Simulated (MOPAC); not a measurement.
**Run report: C4H2F4, geometry relaxation (part 1 of 2)**

C4H2F4, SMILES FC(F)=CC=C(F)F, computed with RM1, RHF, COSMO solvent water (MOPAC 23.2.5).

The geometry: force field.

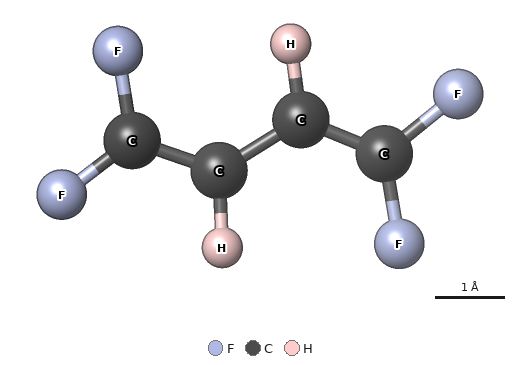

**Figure 1.** The structure as given in the input (ball-and-stick view, seen on its broad side). Bond lengths as drawn: C–C 1.31 to 1.40 Å, C–F 1.29 to 1.38 Å and C–H 1.11 to 1.12 Å.

Summary:

| quantity | value |
| --- | --- |
| outcome | converged |
| heat of formation | −170.02 kcal/mol |
| basis functions | 34 |
| largest force | 0.002 eV/Å |
| HOMO | −9.33 eV |
| LUMO | −0.39 eV |
| dipole moment | 0.00 D |
| hardware | 1 thread of Arm Neoverse N1, 98 GiB of memory available, shared host |
| peak memory | 0.07 GiB |

Remarks:

MOPAC's energies along a path are heats of formation.

Input file (calc.mop):
```
RM1 EPS=78.4 EF GNORM=0.1 CYCLES=300 THREADS=1 AUX(PRECISION=6)
C4H2F4 charge 0

F     -1.750300     1.476000     1.847800
C     -0.663400     0.903300     1.454700
F      0.364000     0.875900     2.281200
C     -0.518200     0.345900     0.245400
C      0.579100    -0.354700    -0.273500
C      0.644200    -0.902700    -1.463800
F     -0.385300    -0.884500    -2.298000
F      1.822100    -1.516200    -1.849500
H     -1.465400     0.404200    -0.349100
H      1.456300    -0.398200     0.407800
```

Launch command:
```bash
mopac calc.mop
```

What the program printed:
```
MOPAC v23.2.5
RM1 CALCULATION RESULTS

 *  RM1        - The RM1 Hamiltonian to be used
 *  EPS=78.4   - USE COSMO IMPLICIT SOLVATION MODEL
 *  EF         - USE EF ROUTINE FOR MINIMUM SEARCH
 *  THREADS=1  - MULTI-THREADING NOT USED
 *  CYCLES=    - DO A MAXIMUM OF 300 STEPS
 *  GNORM      - EXIT WHEN GRADIENT NORM DROPS BELOW 0.100
 *  AUX        - OUTPUT AUXILIARY INFORMATION
RM1 EPS=78.4 EF GNORM=0.1 CYCLES=300 THREADS=1 AUX(PRECISION=6)
 C4H2F4 charge 0

   ATOM   CHEMICAL          X               Y               Z
  NUMBER   SYMBOL      (ANGSTROMS)     (ANGSTROMS)     (ANGSTROMS)

     1       F         -1.75030000  *   1.47600000  *   1.84780000  *
     2       C         -0.66340000  *   0.90330000  *   1.45470000  *
     3       F          0.36400000  *   0.87590000  *   2.28120000  *
     4       C         -0.51820000  *   0.34590000  *   0.24540000  *
     5       C          0.57910000  *  -0.35470000  *  -0.27350000  *
     6       C          0.64420000  *  -0.90270000  *  -1.46380000  *
     7       F         -0.38530000  *  -0.88450000  *  -2.29800000  *
     8       F          1.82210000  *  -1.51620000  *  -1.84950000  *
     9       H         -1.46540000  *   0.40420000  *  -0.34910000  *
    10       H          1.45630000  *  -0.39820000  *   0.40780000  *

          CARTESIAN COORDINATES

    NO.       ATOM           X           Y           Z

     1         F         -1.7503      1.4760      1.8478
     2         C         -0.6634      0.9033      1.4547
     3         F          0.3640      0.8759      2.2812
     4         C         -0.5182      0.3459      0.2454
     5         C          0.5791     -0.3547     -0.2735
     6         C          0.6442     -0.9027     -1.4638
     7         F         -0.3853     -0.8845     -2.2980
     8         F          1.8221     -1.5162     -1.8495
     9         H         -1.4654      0.4042     -0.3491
    10         H          1.4563     -0.3982      0.4078

           Empirical Formula: C4 H2 F4  =    10 atoms

      MOLECULAR POINT GROUP   :   C2h

      RHF CALCULATION, NO. OF DOUBLY OCCUPIED LEVELS = 23

          Geometry optimization using EF

          DIAGONAL MATRIX USED AS START HESSIAN
```

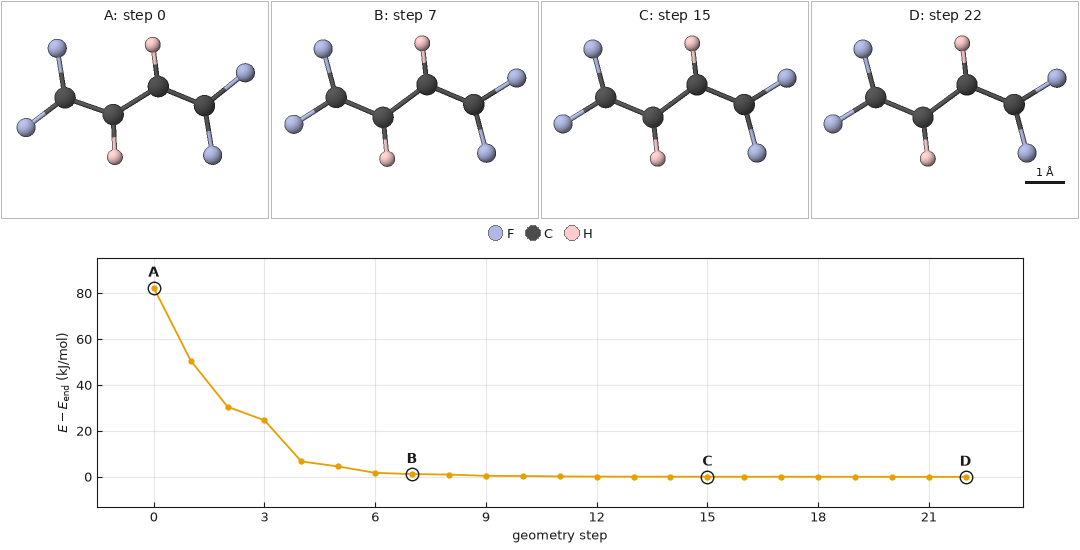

**Figure 2.** Frames of the relaxation (ball-and-stick view, seen at a tilt) above the curves, on which the letters mark them (steps are counted from 0).

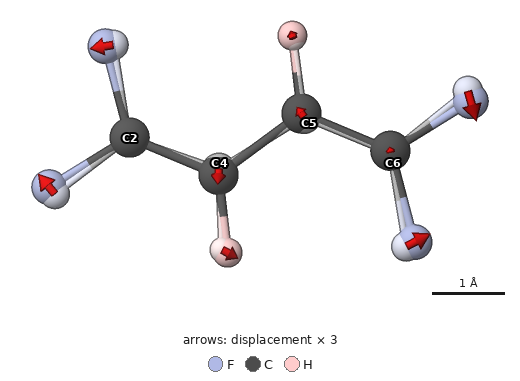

**Figure 3.** Start (faint) and end (solid) with the displacements as red arrows, magnified 3 times (ball-and-stick view, seen at a tilt). The two geometries are laid on each other by the best rigid fit. The largest move after the best rigid fit is that of F8, 0.15 Å. Largest moves by element: F 0.15 Å, H 0.09 Å, C 0.08 Å. Among the contacts that change: C6–F8 1.383 → 1.321 Å, C4–C5 1.401 → 1.442 Å, C5–C6 1.312 → 1.346 Å, F1–C2 1.290 → 1.321 Å. Among the angles that change: F7–C6–F8 119.5° → 106.9°, F1–C2–F3 118.3° → 106.9°, F3–C2–C4 118.2° → 127.5°. The energy falls by 82.4 kJ/mol in 22 geometry steps. Largest force component: 4.1 eV/Å at the start, 0.0013 eV/Å at the end. (Atoms are counted from 1 in the order of the input.)

```
 CYCLE:     1 TIME:   0.012 TIME LEFT:  2.00D  GRAD.:   208.787 HEAT: -150.3289
 CYCLE:     2 TIME:   0.016 TIME LEFT:  2.00D  GRAD.:   150.830 HEAT: -157.9110
 CYCLE:     3 TIME:   0.008 TIME LEFT:  2.00D  GRAD.:   139.682 HEAT: -162.7229
 CYCLE:     4 TIME:   0.008 TIME LEFT:  2.00D  GRAD.:   196.135 HEAT: -164.1318
 CYCLE:     5 TIME:   0.016 TIME LEFT:  2.00D  GRAD.:    83.797 HEAT: -168.4215
 CYCLE:     6 TIME:   0.016 TIME LEFT:  2.00D  GRAD.:    75.729 HEAT: -168.9418
 CYCLE:     7 TIME:   0.016 TIME LEFT:  2.00D  GRAD.:    35.454 HEAT: -169.6068
 CYCLE:     8 TIME:   0.016 TIME LEFT:  2.00D  GRAD.:    30.391 HEAT: -169.7371
 CYCLE:     9 TIME:   0.004 TIME LEFT:  2.00D  GRAD.:    30.343 HEAT: -169.7868
 CYCLE:    10 TIME:   0.008 TIME LEFT:  2.00D  GRAD.:    19.184 HEAT: -169.9179
 CYCLE:    11 TIME:   0.016 TIME LEFT:  2.00D  GRAD.:    14.917 HEAT: -169.9398
 CYCLE:    12 TIME:   0.008 TIME LEFT:  2.00D  GRAD.:    11.780 HEAT: -169.9788
 CYCLE:    13 TIME:   0.008 TIME LEFT:  2.00D  GRAD.:     7.334 HEAT: -169.9986
 CYCLE:    14 TIME:   0.020 TIME LEFT:  2.00D  GRAD.:     4.440 HEAT: -170.0034
 CYCLE:    15 TIME:   0.008 TIME LEFT:  2.00D  GRAD.:     3.593 HEAT: -170.0084
 CYCLE:    16 TIME:   0.008 TIME LEFT:  2.00D  GRAD.:     1.223 HEAT: -170.0122
 CYCLE:    17 TIME:   0.004 TIME LEFT:  2.00D  GRAD.:     1.488 HEAT: -170.0138
 CYCLE:    18 TIME:   0.008 TIME LEFT:  2.00D  GRAD.:     1.351 HEAT: -170.0119
 CYCLE:    19 TIME:   0.008 TIME LEFT:  2.00D  GRAD.:     0.969 HEAT: -170.0147
 CYCLE:    20 TIME:   0.008 TIME LEFT:  2.00D  GRAD.:     0.898 HEAT: -170.0166
 CYCLE:    21 TIME:   0.008 TIME LEFT:  2.00D  GRAD.:     0.575 HEAT: -170.0215
 CYCLE:    22 TIME:   0.008 TIME LEFT:  2.00D  GRAD.:     0.234 HEAT: -170.0221
 CYCLE:    23 TIME:   0.008 TIME LEFT:  2.00D  GRAD.:     0.089 HEAT: -170.0222

     GRADIENT =  0.08944 IS LESS THAN CUTOFF =  0.10000

 -------------------------------------------------------------------------------
 RM1 EPS=78.4 EF GNORM=0.1 CYCLES=300 THREADS=1 AUX(PRECISION=6)
 C4H2F4 charge 0

     GEOMETRY OPTIMISED USING EIGENVECTOR FOLLOWING (EF).
     SCF FIELD WAS ACHIEVED

                              RM1 CALCULATION

          FINAL HEAT OF FORMATION =       -170.02219 KCAL/MOL =    -711.37286 KJ/MOL
          VAN DER WAALS AREA      =        136.51 SQUARE ANGSTROMS

          DIELECTRIC ENERGY       =         -0.12074 EV
          COSMO AREA              =        136.51 SQUARE ANGSTROMS
          COSMO VOLUME            =        122.72 CUBIC ANGSTROMS

          GRADIENT NORM           =          0.08944          =       0.02828 PER ATOM
          IONIZATION POTENTIAL    =          9.325978 EV
          HOMO LUMO ENERGIES (EV) =         -9.326 -0.387
          NO. OF FILLED LEVELS    =         23
          MOLECULAR WEIGHT        =        126.0534         POINT GROUP:  C2h

          MOLECULAR DIMENSIONS (Angstroms)

            Atom       Atom       Distance
            F     8    F     1     6.01302
            F     7    F     3     3.54462
            F     3    H     9     0.00499

          SCF CALCULATIONS        =         33

          WALL-CLOCK TIME         =      0.246 SECONDS
          COMPUTATION TIME        =      0.248 SECONDS

   ATOM   CHEMICAL          X               Y               Z
  NUMBER   SYMBOL      (ANGSTROMS)     (ANGSTROMS)     (ANGSTROMS)

     1       F         -1.70388824  *   1.51518443  *   1.94016859  *
     2       C         -0.65502264  *   0.88907147  *   1.43744565  *
     3       F          0.29346245  *   0.93132791  *   2.35474864  *
     4       C         -0.59033092  *   0.32343182  *   0.21808392  *
     5       C          0.61228989  *  -0.33632759  *  -0.22771750  *
     6       C          0.67639946  *  -0.90327781  *  -1.44652080  *
     7       F         -0.27341362  *  -0.94852726  *  -2.36218968  *
     8       F          1.72573807  *  -1.52789402  *  -1.95004151  *
     9       H         -1.46528379  *   0.36787113  *  -0.44098047  *
    10       H          1.48788056  *  -0.37863699  *   0.43069782  *

                             CARTESIAN COORDINATES

   1    F       -1.703888244     1.515184433     1.940168591
   2    C       -0.655022640     0.889071472     1.437445646
   3    F        0.293462445     0.931327915     2.354748641
   4    C       -0.590330922     0.323431818     0.218083922
   5    C        0.612289885    -0.336327592    -0.227717502
   6    C        0.676399461    -0.903277805    -1.446520800
   7    F       -0.273413621    -0.948527262    -2.362189676
   8    F        1.725738068    -1.527894019    -1.950041514
   9    H       -1.465283787     0.367871127    -0.440980475
  10    H        1.487880559    -0.378636993     0.430697823

           Empirical Formula: C4 H2 F4  =    10 atoms

      MOLECULAR POINT GROUP   :   C2h

                  EIGENVALUES
 -43.79126 -43.71638 -41.80380 -41.79153 -33.81102 -29.14900 -24.17828 -22.35542
 -20.49104 -20.39811 -19.09118 -18.96873 -18.56386 -17.93630 -16.91010 -16.90694
 -16.38961 -16.38891 -15.74024 -15.11166 -13.73941 -11.98607  -9.32598  -0.38666
   1.30415   2.48841   2.90223   3.37663   4.00874   4.08993   5.01180   5.12478
   5.24872   5.27250

              NET ATOMIC CHARGES AND DIPOLE CONTRIBUTIONS

  ATOM NO.   TYPE          CHARGE      No. of ELECS.   s-Pop       p-Pop
    1          F          -0.170486        7.1705     1.90873     5.26176
    2          C           0.356634        3.6434     1.13812     2.50524
    3          F          -0.168954        7.1690     1.90830     5.26066
    4          C          -0.192143        4.1921     1.16889     3.02325
    5          C          -0.192318        4.1923     1.16888     3.02343
    6          C           0.356902        3.6431     1.13809     2.50501
    7          F          -0.169020        7.1690     1.90827     5.26075
    8          F          -0.170345        7.1703     1.90872     5.26162
    9          H           0.174860        0.8251     0.82514
   10          H           0.174870        0.8251     0.82513
 DIPOLE           X         Y         Z       TOTAL
 POINT-CHG.     0.003     0.001    -0.003     0.005
 HYBRID        -0.001     0.000     0.000     0.001
 SUM            0.002     0.001    -0.003     0.004

          ATOMIC ORBITAL ELECTRON POPULATIONS

     Atom    s        px        py        pz
    1  F   1.90873   1.57675   1.81092   1.87408
    2  C   1.13812   0.71711   0.94046   0.84767
    3  F   1.90830   1.64906   1.95127   1.66033
    4  C   1.16889   1.01795   1.05790   0.94740
    5  C   1.16888   1.01788   1.05795   0.94760
    6  C   1.13809   0.71670   0.94048   0.84783
    7  F   1.90827   1.64819   1.95112   1.66144
    8  F   1.90872   1.57631   1.81160   1.87372
    9  H   0.82514
   10  H   0.82513

 *                    *
 * JOB ENDED NORMALLY *
 *                    *

 TOTAL JOB TIME:             0.25 SECONDS

 == MOPAC DONE ==
```

Trajectory as extended XYZ (Å, eV, eV/Å), 21 of the 23 frames kept, from step=0 to step=22:
```
10
Properties=species:S:1:pos:R:3:forces:R:3 step=0 energy=-6.51888
F    -1.7503    1.4760    1.8478   -1.1425   1.2252   1.7669
C    -0.6634    0.9033    1.4547    2.8417  -1.6140  -1.4538
F     0.3640    0.8759    2.2812   -0.7779   0.8764   1.3690
C    -0.5182    0.3459    0.2454   -3.3332   0.2992  -1.2285
C     0.5791   -0.3547   -0.2735    2.0284   0.6302   2.6860
C     0.6442   -0.9027   -1.4638    2.3566  -1.7240  -1.8833
F    -0.3853   -0.8845   -2.2980    1.6466  -0.8668  -0.6148
F     1.8221   -1.5162   -1.8495   -4.1401   1.4264  -0.1774
H    -1.4654    0.4042   -0.3491    0.5479  -0.1139  -0.1743
H     1.4563   -0.3982    0.4078   -0.0274  -0.1386  -0.2898
10
Properties=species:S:1:pos:R:3:forces:R:3 step=1 energy=-6.84767
F    -1.7597    1.4903    1.8697    2.4180  -0.7905   0.1691
C    -0.6354    0.8835    1.4325   -1.2910   1.1210   1.3307
F     0.3577    0.8853    2.2990   -0.8387   0.6338   0.7434
C    -0.5483    0.3487    0.2266   -0.8452  -0.6081  -1.1644
C     0.5996   -0.3484   -0.2366    0.2293  -0.6781  -1.9314
C     0.6681   -0.9246   -1.4911   -1.0741   1.8932   3.3680
F    -0.3673   -0.8962   -2.3083    1.2978  -0.7721  -0.6830
F     1.7850   -1.5015   -1.8522   -0.3201  -0.6204  -1.5565
H    -1.4598    0.4027   -0.3521   -0.3345  -0.0697  -0.7561
H     1.4564   -0.4003    0.4036    0.7584  -0.1092   0.4802
10
Properties=species:S:1:pos:R:3:forces:R:3 step=2 energy=-7.05633
F    -1.7425    1.4895    1.8826    1.6458  -0.4335   0.3207
C    -0.6321    0.8886    1.4446   -0.9976  -0.2052  -1.4511
F     0.3433    0.9004    2.3242   -0.5689   0.4008   0.4144
C    -0.5759    0.3423    0.1929    1.2455   0.0853   2.1219
C     0.6144   -0.3543   -0.2514   -0.9890   1.3658   1.8435
C     0.6724   -0.9106   -1.4410   -1.6263  -0.2263  -2.1114
F    -0.3420   -0.9137   -2.3275    2.1705  -0.4828   0.7792
F     1.7591   -1.5026   -1.8799   -0.2286  -0.4826  -1.1108
H    -1.4596    0.4011   -0.3689   -1.1766  -0.0123  -1.2334
H     1.4638   -0.4032    0.4110    0.5252  -0.0093   0.4268
10
Properties=species:S:1:pos:R:3:forces:R:3 step=3 energy=-7.11743
F    -1.6977    1.4760    1.8879   -2.9101   1.9434   1.8578
C    -0.6583    0.9019    1.4194    4.2108  -1.3180   1.0267
F     0.3161    0.9206    2.3555   -1.5521   0.1399  -1.2224
C    -0.5821    0.3359    0.2242   -0.1131  -0.5823  -1.4356
C     0.6091   -0.3393   -0.2270   -0.1045   0.3927   0.7555
C     0.6448   -0.8867   -1.4403    3.8279  -1.4131   0.1458
F    -0.2914   -0.9360   -2.3252   -1.4457  -0.2223  -1.8076
F     1.7431   -1.5225   -1.9362   -2.2581   1.1420   0.6838
H    -1.4768    0.4006   -0.4235    0.2845  -0.1146  -0.0216
H     1.4793   -0.4064    0.4339    0.0604   0.0323   0.0176
```
